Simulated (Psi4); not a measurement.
# C2H3NO (Nitrosoethylene) at PBE/cc-pVTZ (density fitting, sweep point 2)

Aim: the vertical ionisation energy of C2H3NO (Nitrosoethylene) at PBE/cc-pVTZ (density fitting, sweep point 2), from 2 runs. The job is set up through a Python script.

The calculation is run with Psi4 1.11.

## (1) The structure to begin with

C2H3NO has 7 atoms, charge 0, and is taken as a singlet. SMILES: `C=CN=O`. The coordinates come from a PBE0-D4/def2-TZVP relaxation. This is one conformer, not always the lowest.

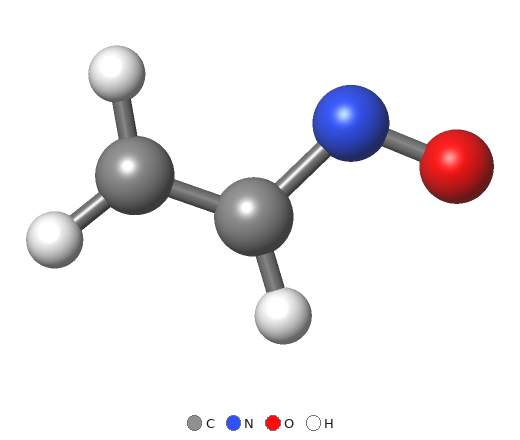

Viewed from a chosen angle; carbon grey, nitrogen blue, oxygen red, hydrogen white.

## (2) A single-point energy at PBE/cc-pVTZ (density fitting, sweep point 2)

File job.py:

```python
import psi4

psi4.set_memory('1600 MB')
psi4.set_num_threads(1)
psi4.set_output_file('run.log', False)

molecule = psi4.geometry("""
0 1
C      0.081850     0.997050    -0.386810
C     -0.095350    -0.104120     0.334780
N      0.136670    -1.344100    -0.316900
O     -0.039770    -2.304690     0.387270
H     -0.071800     1.985550     0.026660
H      0.389990     0.909370    -1.422820
H     -0.401600    -0.139060     1.377820
units angstrom
symmetry c1
""")

options = {'basis': 'cc-pVTZ', 'reference': 'rks', 'puream': True, 'scf_type': 'df', 'dft_radial_points': 99, 'dft_spherical_points': 590}
psi4.set_options(options)

e = psi4.energy('pbe')
print(f'total energy {e:.8f} hartree = {e * 27.211386:.5f} eV')
```

Run with:

```
$ python job.py
```

run.log:

```text
[...]
  Running in c1 symmetry.
[...]
  Nuclear repulsion =  105.234272918868626
[...]
  Multiplicity = 1
[...]
  Nalpha       = 15
  Nbeta        = 15
[...]
    Number of basis functions: 162
[...]
   @DF-RKS iter   1:  -207.39595891676808   -1.31864e-01   4.99843e-03 DIIS/ADIIS
[...]
   @DF-RKS iter  10:  -207.72103632328279   -7.32800e-08   5.95662e-07 DIIS
[...]
    Orbital Energies [Eh]
    ---------------------
    Doubly Occupied:
       1A    -18.798699     2A    -14.088447     3A     -9.932474
       4A     -9.928404     5A     -1.069692     6A     -0.768209
       7A     -0.638316     8A     -0.525588     9A     -0.464410
      10A     -0.435383    11A     -0.421436    12A     -0.378487
      13A     -0.348591    14A     -0.286180    15A     -0.177792
[...]
  @DF-RKS Final Energy:  -207.72103632328279
   => Energetics <=
    Nuclear Repulsion Energy =            105.2342729188686263
    One-Electron Energy =                -490.0044140922009319
    Two-Electron Energy =                 204.1594800827703580
    DFT Exchange-Correlation Energy =     -27.1103752327208269
    Empirical Dispersion Energy =           0.0000000000000000
    VV10 Nonlocal Energy =                  0.0000000000000000
    Total Energy =                       -207.7210363232827888
[...]
 Multipole Moments:
 ------------------------------------------------------------------------------------
     Multipole            Electronic (a.u.)      Nuclear  (a.u.)        Total (a.u.)
 ------------------------------------------------------------------------------------
 L = 1.  Multiply by 2.5417464519 to convert [e a0] to [Debye]
 Dipole X            :          0.0604189           -0.1296982           -0.0692793
 Dipole Y            :         -3.4616851            4.6587747            1.1970896
 Dipole Z            :          0.1735159           -0.0693904            0.1041256
 Magnitude           :                                                    1.2036051
[...]
```

The script printed:

```text
total energy -207.72103632 hartree = -5652.37730 eV
```

Wall time 29 s (1 thread of Intel Xeon at 2.70GHz, shared host); peak memory 1.1 GiB.

## (3) The doublet cation at the same level

File c2h3no.py:

```python
import psi4

psi4.set_memory(1600000000)
psi4.set_num_threads(1)
psi4.core.set_output_file('psi4.out', False)

m = psi4.geometry("""
1 2
C      0.081850     0.997050    -0.386810
C     -0.095350    -0.104120     0.334780
N      0.136670    -1.344100    -0.316900
O     -0.039770    -2.304690     0.387270
H     -0.071800     1.985550     0.026660
H      0.389990     0.909370    -1.422820
H     -0.401600    -0.139060     1.377820
symmetry c1
""")

options = {'reference': 'uks', 'puream': True, 'scf_type': 'df', 'dft_radial_points': 99, 'dft_spherical_points': 590, 'maxiter': 100}
psi4.set_options(options)

e_tot = psi4.energy('pbe/cc-pVTZ', molecule=m)
print('E =', round(e_tot, 9))
```

Run with:

```
$ python c2h3no.py
```

psi4.out:

```text
[...]
  Running in c1 symmetry.
[...]
  Nuclear repulsion =  105.234272918868626
[...]
  Multiplicity = 2
[...]
  Nalpha       = 15
  Nbeta        = 14
[...]
    Number of basis functions: 162
[...]
   @DF-UKS iter   1:  -207.06799506054926    1.96100e-01   4.89239e-03 DIIS/ADIIS
[...]
   @DF-UKS iter  11:  -207.39883647286365   -2.34518e-07   5.61519e-07 DIIS
[...]
   @S^2 Observed:                7.574019346E-01
[...]
    Orbital Energies [Eh]
    ---------------------
    Alpha Occupied:
       1A    -19.166516     2A    -14.430329     3A    -10.214268
       4A    -10.184210     5A     -1.405723     6A     -1.057285
       7A     -0.916176     8A     -0.814254     9A     -0.753356
      10A     -0.730237    11A     -0.721504    12A     -0.650238
      13A     -0.614313    14A     -0.549074    15A     -0.527994
    Alpha Virtual:
      16A     -0.432657    17A     -0.283264    18A     -0.158617
      19A     -0.146948    20A     -0.118404    21A     -0.087179
      22A     -0.052151    23A     -0.010552    24A      0.029622
      25A      0.034942    26A      0.073198    27A      0.111794
[...]
  @DF-UKS Final Energy:  -207.39883647286365
   => Energetics <=
    Nuclear Repulsion Energy =            105.2342729188686263
    One-Electron Energy =                -481.3564328932051239
    Two-Electron Energy =                 195.4669527472365189
    DFT Exchange-Correlation Energy =     -26.7436292457636640
    Empirical Dispersion Energy =           0.0000000000000000
    VV10 Nonlocal Energy =                  0.0000000000000000
    Total Energy =                       -207.3988364728636498
[...]
 Multipole Moments:
 ------------------------------------------------------------------------------------
     Multipole            Electronic (a.u.)      Nuclear  (a.u.)        Total (a.u.)
 ------------------------------------------------------------------------------------
 L = 1.  Multiply by 2.5417464519 to convert [e a0] to [Debye]
 Dipole X            :          0.0905524           -0.1296982           -0.0391458
 Dipole Y            :         -3.5038015            4.6587747            1.1549732
 Dipole Z            :          0.0758833           -0.0693904            0.0064929
 Magnitude           :                                                    1.1556547
[...]
```

The script printed:

```text
E = -207.398836473
```

Run time: 47 s. Hardware: 1 thread of Intel Xeon at 2.70GHz, shared host; peak memory 1.1 GiB.

## (4) Summary of results

At PBE/cc-pVTZ (density fitting, sweep point 2):

| quantity | value |
| --- | --- |
| singlet C2H3NO: total energy | -207.72104 Eh |
| singlet C2H3NO: dipole moment | 3.06 D |
| singlet C2H3NO: HOMO energy | -4.84 eV |
| singlet C2H3NO: LUMO energy | -3.83 eV |
| singlet C2H3NO: HOMO–LUMO gap | 1.01 eV |
| doublet cation: total energy | -207.39884 Eh |
| doublet cation: HOMO energy (highest over α and β) | -14.37 eV |
| doublet cation: LUMO energy (lowest over α and β) | -12.67 eV |
| doublet cation: ⟨S²⟩ | 0.757 |
| vertical ionisation energy (to the doublet cation) | 8.768 eV |

The vertical ionisation energy comes to 8.77 eV (846 kJ/mol). The negative HOMO energy of the first species, 4.84 eV, lies 3.93 eV below that difference.
